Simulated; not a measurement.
Run report: GdCu, single-point calculation

The run: single-point calculation of GdCu (Pm-3m, 2 atoms in the cell). Method and program: DFT PBE+U, scalar-relativistic, plane waves, PAW, Ueff = 6 eV on Gd f, spin-polarised.

It belongs to a series of runs on one base structure; here: bands on a fine mesh, Fermi surface. Figures and captions count atoms from 1; the log counts them from 0 in places.

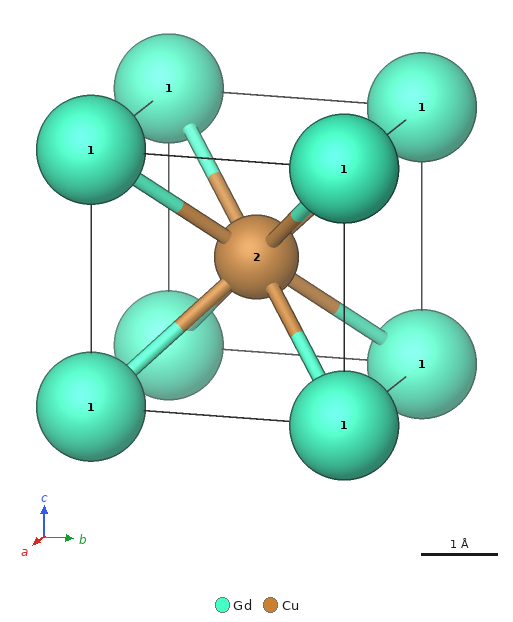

Fig. 1: The structure as given in the input (ball-and-stick view of the cell of the calculation, seen slightly off an axis; atoms are numbered from 1 in the order of the input). An atom can appear more than once, as a periodic image.

## The input
```yaml
crystal:
  lattice:
    - [3.5020015762, 0.0, 0.0]
    - [0.0, 3.5020015762, 0.0]
    - [0.0, 0.0, 3.5020015762]
  atoms:
    - { symbol: Gd, position: [0.0, 0.0, 0.0], spin: 7.82 }
    - { symbol: Cu, position: [0.5, 0.5, 0.5] }
basis:
  ecutwfc: 420
  ecutrho_ratio: 4
kpoints:
  mp_grid: { grid: [8, 8, 8] }
hamiltonian:
  xc: pbe
  hubbard: { sites: [{ species: Gd, l: f, u_eff: 6.0 }] }
scf:
  occupations: { method: gaussian, width: 0.05 }
  lower_state_search: "off"
output:
  forces: true
  stress: true
  eigenvalues: true
  populations: true
  hubbard: { sites: [{ species: Gd, l: f }] }
  eigenstates:
    nscf_kmesh: { grid: [18, 18, 18] }
    de_dk: true
    e_range: [-2.5, 2.5]
  write_density: true
  write_potential: true
  elf: true
  volumetric_format: npy
magnetization:
  spin_polarized: true
checkpoint:
  read: start.run
  write: ck
  compress: false
  write_wavefunctions: false
  write_every: 100000
```

Hardware: 4 threads of Arm Neoverse V1, 24 GiB of memory available, shared host.

Command:
```bash
dft run input.yaml --threads 4 --pin off --max-ram 9216MiB --backend cpu --events-out ev --progress --plain --runs-dir out
```

## Output
```
Warning: checkpoint.read: spin seed differs: saved 54960c892702…, current 94bd9a4f8360…; the loaded state replaces the seed-built initial guess (but the starting_ns of a DFT+U solve that opens without the state's occupation matrices), so the run may converge into the producing seed's basin, or, where the symmetry group that follows from this deck's starting moments and starting_ns does not hold the saved magnetisation, lose that magnetisation at its first build. Where atoms have moved since the state was saved, this difference can also decide whether moments are moved with them. A self-consistent run of this deck without the state starts from its starting moments and, under a DFT+U term, its starting_ns
Gd: projections on atomic orbitals take those of the free atom [Kr 4d10] 4f7 5s2 5p6 5d1 6s2, of charge +0.00 (hamiltonian.pseudopotentials.projection_atoms); the dataset's partial waves leave at most 2.5e-4 of an orbital's norm unspanned inside its sphere
Cu: projections on atomic orbitals take those of the free atom [Ne] 3s2 3p6 3d10 4s1, of charge +0.00 (hamiltonian.pseudopotentials.projection_atoms); the dataset's partial waves leave at most 2.0e-6 of an orbital's norm unspanned inside its sphere
Engine: dft, aarch64-unknown-linux-gnu
Pseudopotentials: kind: paw
Pseudopotential: Gd, paw, valence charge 18, recommended cutoff 420 eV (normal), Gd.paw
Pseudopotential: Cu, paw, valence charge 19, recommended cutoff 420 eV (normal), Cu.paw
Functional definition: PBE
  parameter kappa = 0.804
  parameter beta = 0.06672455060314922
  exchange = pbe_x(kappa = kappa, mu = beta*pi^2/3)
  correlation = pbe_c(beta = beta)
Crystal: 2 atoms, lattice volume = 42.949 Å³
Basis set: ecut = 420 eV, 847 PW (Γ), exchange–correlation on 48×48×48 points (8 copies of the dense FFT grid, shifted against one another)
Bands: 27, of which v1, the nominal top of the filled ones, is band 19 counted from 1 (18 counted from 0)
Symmetry: 48 space group operations
Space group: Pm-3m (ITA 221), of the structure as read, at distance tolerance 3.5e-5 Å
Magnetic group: BNS 221.92 (UNI 1594), of the structure as read, at distance tolerance 3.5e-5 Å
k-points: 35 of 512
Non-local potential: Gd, projectors of the file, l = 0: 3, l = 1: 2, l = 2: 2, l = 3: 3
Non-local potential: Cu, projectors of the file, l = 0: 3, l = 1: 2, l = 2: 3, l = 3: 1
PAW form: soft (Blöchl's): semilocal exchange-correlation on the pseudo side does not see the compensation charge
PAW one-centre angular grid: Gd, 590 points (default); XC on 64 Gauss nodes
PAW one-centre angular grid: Cu, 590 points (default); XC on 64 Gauss nodes
Initial density: read from a saved state, or passed on in memory by an earlier SCF of this step, an earlier step, the calling program or the single point that the run made first
Stability of the state it starts from, as read at its close in the collinear treatment: not read negative (Ritz values of 1 − χ₀K, real part plus size of imaginary part, from 0.64 to 1.0, by its mixing steps under the symmetry group of the SCF that read it); its run was given moments
Starting moments: Σ|m| = 7.82 μB on 1 of 2 sites; this step starts from the density that it was given
Initial wavefunctions: pseudopotential atomic-orbital guess
Functional: x = pbe(κ = 0.804, μ = 0.2195149727645171), c = pbe(β = 0.06672455060314922)
iter 1 solved again at ethr=1.04e-8 eV; its pass at ethr=3.10e-3 eV (dr2=3.83e-6 eV) is discarded
SCF iter   1: F=—  HF=-15957.665993 eV  |F-HF|=—  |Δ(HF+E_count)|=         —  Δρ=3.33e-6 (↑1.96e-6 ↓3.33e-6)  dr2=2.63e-9  dr2_m=2.38e-9  M=7.242 μB ∫|m|=7.277 μB  β_m=0.30  ethr=1.04e-8  ⟨swp⟩=4.1  Hψ=13847  notcnv=0
preconditioner: auto → Kerker (q_TF=auto, 2.661 Å⁻¹)  [metal: Δε(μ)=0.032 eV  Ē_g=11.580 eV  σ=0.050 eV  W_gap=0.34  n_scr=18 (ndim 8)  ℏωp=29.4 eV  f_vac=0.000  D(μ)=1.14/eV (n_scr^D=6)]
spin=Collinear: Kerker preconditioning applied to the charge; magnetization (m = ρ↑ − ρ↓) channel mixes plain (no charge-response kernel on spin).
SCF iter   2: F=—  HF=-15957.665993 eV  |F-HF|=—  |Δ(HF+E_count)|=   2.07e-9  Δρ=2.42e-6 (↑1.68e-6 ↓2.42e-6)  dr2=1.46e-9  dr2_m=1.43e-9  M=7.242 μB ∫|m|=7.277 μB  β_m=0.65  ethr=7.11e-12  ⟨swp⟩=2.5  Hψ=3301  notcnv=0
SCF iter   3: F=—  HF=-15957.665993 eV  |F-HF|=—  |Δ(HF+E_count)|=   1.81e-9  Δρ=2.18e-6 (↑2.18e-6 ↓1.98e-6)  dr2=5.28e-9  dr2_m=6.87e-12  M=7.242 μB ∫|m|=7.277 μB  β_m=0.47  ethr=3.95e-12  ⟨swp⟩=2.0  Hψ=3185  notcnv=0
SCF iter   4: F=—  HF=-15957.665993 eV  |F-HF|=—  |Δ(HF+E_count)|=  9.57e-10  Δρ=4.46e-7 (↑4.46e-7 ↓2.47e-7)  dr2=2.28e-10  dr2_m=1.52e-11  M=7.242 μB ∫|m|=7.277 μB  β_m=0.58  ethr=3.95e-12  ⟨swp⟩=2.2  Hψ=2660  notcnv=0
SCF iter   5: F=—  HF=-15957.665993 eV  |F-HF|=—  |Δ(HF+E_count)|=  1.46e-11  Δρ=2.17e-7 (↑2.09e-7 ↓2.17e-7)  dr2=5.00e-11  dr2_m=8.03e-13  M=7.242 μB ∫|m|=7.277 μB  β_m=0.79  ethr=1.00e-12  ⟨swp⟩=2.1  Hψ=2168  notcnv=0
SCF iter   6: F=—  HF=-15957.665993 eV  |F-HF|=—  |Δ(HF+E_count)|=  2.18e-11  Δρ=1.45e-7 (↑1.45e-7 ↓1.45e-7)  dr2=2.26e-11  dr2_m=1.94e-13  M=7.242 μB ∫|m|=7.277 μB  β_m=0.77  ethr=1.00e-12  ⟨swp⟩=1.0  Hψ=1890  notcnv=0
SCF iter   7: F=-15957.665993 eV  HF=-15957.665993 eV  |F-HF|=1.82e-12  |Δ(HF+E_count)|=  5.46e-12  Δρ=4.23e-8 (↑4.23e-8 ↓2.46e-8)  dr2=1.49e-12  dr2_m=5.78e-14  M=7.242 μB ∫|m|=7.277 μB  ethr=1.00e-12  ⟨swp⟩=4.5  Hψ=7980  notcnv=0
SCF 1 converged in 7 iterations: F = -15957.665993 eV  dr2 = 1.49e-12
  greatest PAW one-centre occupation: 1.000 electrons in one spin orbital (limit 2), on the Cu atom at site 1 (counted from 0), in its partial waves of l = 0
```

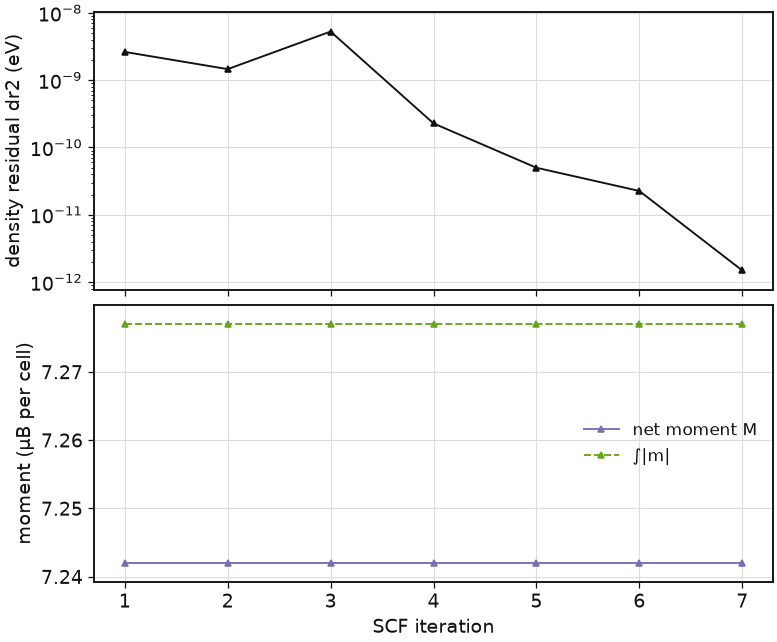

Fig. 2: Convergence of the self-consistent field: density residual dr2 and magnetic moment against the SCF iteration. The residual comes down, with one marked jump up, by a factor of about 4, at step 3. The net moment stays at 7.2 μB per cell.

```
NSCF: frozen V_eff on 220 k-points
SCF converged after 7 iterations
Magnetization: 7.2422 μB (22.1211 up, 14.8789 down)
Absolute magnetization: 7.2871 μB (∫|ρ↑−ρ↓|, with the PAW one-centre terms)
Spin contamination: 0.0114 ħ² per cell (⟨S²⟩ above its minimum at these occupations)
Per-site moments (μB) at R_I (Å): [(7.108038013181574, 1.2510392107464676), (-0.009782778748508301, 1.2510392107464676)]
Free energy (F): -15957.665993 eV
Harris-Foulkes:  -15957.665993 eV  (|F-HF|=1.82e-12)
Internal energy: -15957.664571 eV  (E = F + TS)
E sigma→0 (E₀):  -15957.665282 eV
Entropy (-TS):   -0.001422 eV (-0.711 meV/atom)
Fermi energy:    14.166811 eV
--- Per-component energies (eV) ---
  E_band       = -434.842136
  E_kinetic    = 704.739878
  E_local      = -6686.774510  (includes V_loc(G=0)·N_el)
  E_nonlocal   = 672.357070
  E_hartree    = 2907.781974
  E_xc         = -323.700144
  E_vxc        = -369.523096  (∫ρ·V_xc dr)
  E_hubbard    = 0.064822  (on-site DFT+U / exact-exchange correction)
  E_vhub       = -20.915749  (the Hubbard potential's part of the band-sum identity)
  E_paw        = -8108.640076  (= ΣΔE_a)
  E_vpaw       = -550.290062  (= ΣTr[D̂ρ^β])
  E_aug_tail   = 0.000307  (compensation charges beyond the density's cutoff)
  E_ewald      = -5123.493893
  E_smearing   = -0.001422  (= −TS)
  E_closure    = 0.000000  (closes the sum)
  Σ components = -15957.665993   (vs F -15957.665993, Δ=0.00e0)
--- Forces (eV/Å), atoms counted from 1 ---
  atom   1  Gd    -0.00000000     0.00000000    -0.00000000
  atom   2  Cu     0.00000000     0.00000000     0.00000000
  max |Σ_I F_I| component: 2.54e-29 eV/Å
--- Stress (GPa, compression-positive) ---
        0.899633       0.000000       0.000000
        0.000000       0.899633       0.000000
        0.000000       0.000000       0.899633
  P = ⅓ Tr σ = 0.8996 GPa (8.996 kbar)
--- Band table (eV; the first three rows and the last of 70) ---
  k-point 0 ↑: bands = ["-98.5433", "-55.9066", "-55.9066", "-55.9066", "-31.3108", "-8.4533", "-8.4533", "-8.4533", "5.9907", "5.9907", "5.9907", "6.0120", "6.0120", "6.0120", "6.0518", "7.6470", "10.5874", "10.5874", "11.3859", "11.3859", "11.3859", "14.2499", "14.2499", "18.7780", "18.7780", "18.7780", "20.3654"]
  k-point 1 ↑: bands = ["-98.5433", "-55.9067", "-55.9065", "-55.9065", "-31.3064", "-8.5308", "-8.4468", "-8.4468", "5.9834", "5.9944", "5.9944", "5.9980", "6.0173", "6.0173", "6.0480", "7.9149", "10.6556", "10.6786", "11.3829", "11.3829", "11.4024", "14.2246", "14.3018", "17.8378", "17.8378", "18.7758", "19.5697"]
  k-point 2 ↑: bands = ["-98.5433", "-55.9069", "-55.9065", "-55.9065", "-31.2958", "-8.7129", "-8.4312", "-8.4312", "5.9661", "5.9667", "5.9982", "5.9982", "6.0354", "6.0354", "6.0389", "8.6596", "10.8290", "10.8777", "11.3782", "11.3782", "11.4424", "14.0675", "14.1556", "16.6734", "16.6734", "18.7703", "18.8527"]
  k-point 34 ↓: bands = ["-98.5508", "-55.9157", "-55.9157", "-55.9157", "-28.0772", "-6.5656", "-6.5656", "-6.5656", "11.2265", "11.2265", "11.2265", "11.6761", "11.6761", "12.6445", "12.6445", "12.6445", "15.1315", "17.2387", "17.2387", "17.2387", "17.3726", "17.3726", "17.3726", "17.9878", "21.7377", "21.7377", "21.7377"]
Occupation matrices written to [file]
--- Löwdin populations: 2 sites ---
  site symbol       q [e]    m [muB]
     0     Gd     18.2296     7.2784
     1     Cu     18.6222    -0.0288
  spilling = 0.004004 (of n_electrons = 37.000000)
--- Occupation matrices: 1 shell (run DFT+U table (all-electron-ortho-atomic); ε = 5.49e-7) ---
  Gd0 f_4F: site group Oh (m-3m)
  Gd0 f_4F up     Tr n = 6.9967  λ = 0.999 0.999 0.999 0.999 1.000 1.000 1.000  [3× z3 0.33 (T1u 1.00) T1u(1.00) | xyz 1.00 (A2u 1.00) A2u(1.00) | 3× z(x2-y2) 0.33 (T2u 1.00) T2u(1.00)]
  Gd0 f_4F dn     Tr n = 0.0184  λ = 0.002 0.002 0.002 0.002 0.004 0.004 0.004  [3× z3 0.33 (T1u 1.00) T1u(1.00) | xyz 1.00 (A2u 1.00) A2u(1.00) | 3× z(x2-y2) 0.33 (T2u 1.00) T2u(1.00)]
  Tr n, λ and their labels are of the run-group-symmetrised matrices; stabiliser: 48 of 96 elements of G0×{1,Θ} (closed), max defect 3.9e-15 at τ = 1.2e-7
--- Fermi surface from the table of eigenstates, both spin states counted (twice the sheets' area in a run without spin) ---
  How far the three rows differ hints at the mesh's error and does not bound it.
  reading                E - E_F (eV)   area (Å⁻²)  resistivity times mean free path along x, y, z (Ω·m²), under one mean free path over the surface
  by tetrahedra                0.0315       30.048  1.0174e-15  1.0174e-15  1.0174e-15
  by the states' slopes        0.0360       30.857  9.9076e-16  9.9076e-16  9.9076e-16
  on every second point        0.0189       28.370  1.0776e-15  1.0776e-15  1.0776e-15
```

## File populations.tsv
```
# site	symbol	l	j	q_up	q_dn
# orbitals = lowdin
# n_electrons = 37.000000
# spilling = 0.004004
# projection_atom_Gd: [Kr 4d10] 4f7 5s2 5p6 5d1 6s2
# projection_atom_Cu: [Ne] 3s2 3p6 3d10 4s1
0	Gd	0_5S	-	0.981397	0.983552
0	Gd	0_6S	-	0.414998	0.397908
0	Gd	1_5P	-	2.988392	2.980769
0	Gd	2_5D	-	1.371487	1.092060
0	Gd	3_4F	-	6.997716	0.021345
1	Cu	0_3S	-	0.995899	0.995748
1	Cu	0_4S	-	0.461355	0.481053
1	Cu	1_3P	-	2.998225	2.997847
1	Cu	2_3D	-	4.841214	4.850871
```

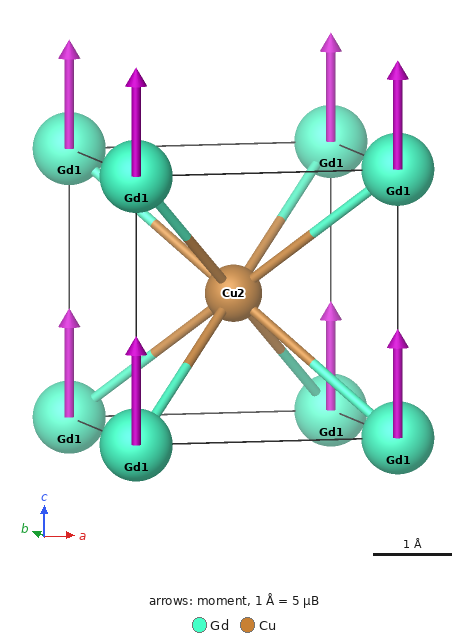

Fig. 3: Magnetic moments of the sites as pink arrows (ball-and-stick view of the cell of the calculation, seen slightly off an axis; atoms are numbered from 1 in the order of the input); small moments hardly show. The run is collinear, so the axis drawn is arbitrary. Site moments: Gd1 (7.11 μB). They are counted near the atoms and needn't add up to the moment of the cell.

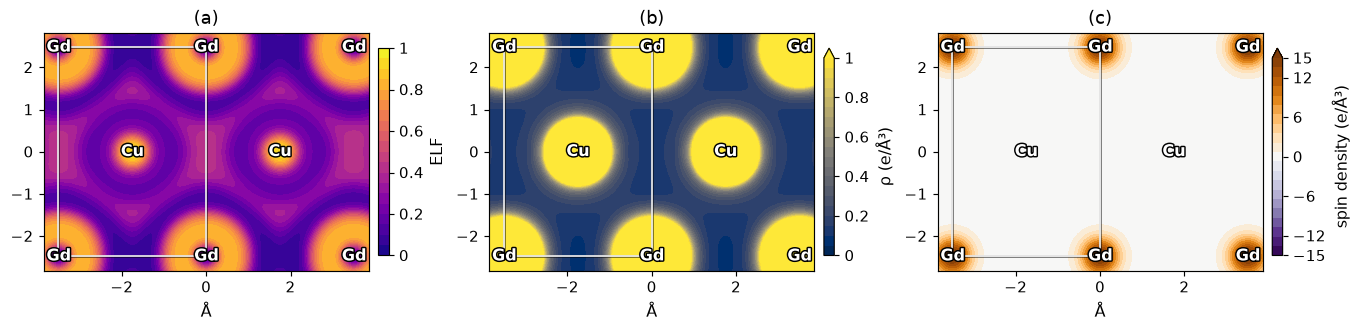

Fig. 4: (a) ELF; (b) valence pseudo-density; (c) spin density (up minus down) on the (101) plane of the conventional cell. The section cuts through Gd and Cu sites. Gd–Cu (3.03 Å): ρ is about 0.17 e/Å³ halfway; the ELF is about 0.20 at the midpoint; no shared electron pair. Away from the nuclei the density in this plane falls to 0.09 e/Å³ at its lowest. The strong features right at Gd and Cu lie inside the PAW spheres (semicore, d or f shells) and say nothing about bonding. The cell of the calculation (2 atoms) carries 7.2 μB net. In a PAW calculation such maps are meaningful between the atoms, not at the nuclei.

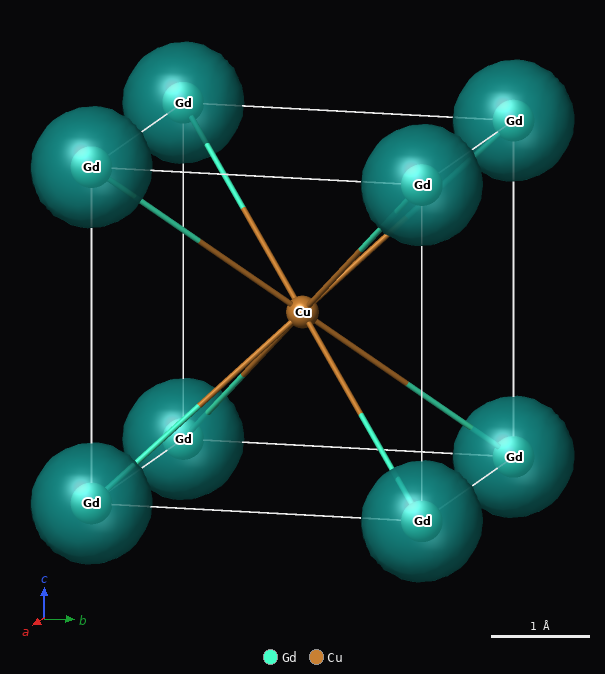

Fig. 5: Isosurfaces of the magnetisation density (up minus down) at +2 (teal) and −2 e/Å³ (pink), seen slightly off an axis. Sticks mark near contacts. The outline is the cell set on symmetry axes. The cell of the calculation (2 atoms) carries 7.2 μB net. Only one sign reaches the isovalue.

## Summary

```tsv
quantity	value
outcome	converged
space group (tolerance 0.01 Å)	Pm-3m (221)
electrons treated	37
free energy	−15957.6660 eV
Fermi energy	14.167 eV
gap on the k-point mesh	none (metallic)
net moment of the cell	7.24 μB
integrated absolute moment	7.29 μB
pressure	0.90 GPa
largest force (length of the vector)	under 0.001 eV/Å
wall time	7.4 s (CPU time 28 s)
peak memory	0.61 GiB
```

DFT+U on an f shell has many self-consistent states, and spin–orbit coupling is left out here.
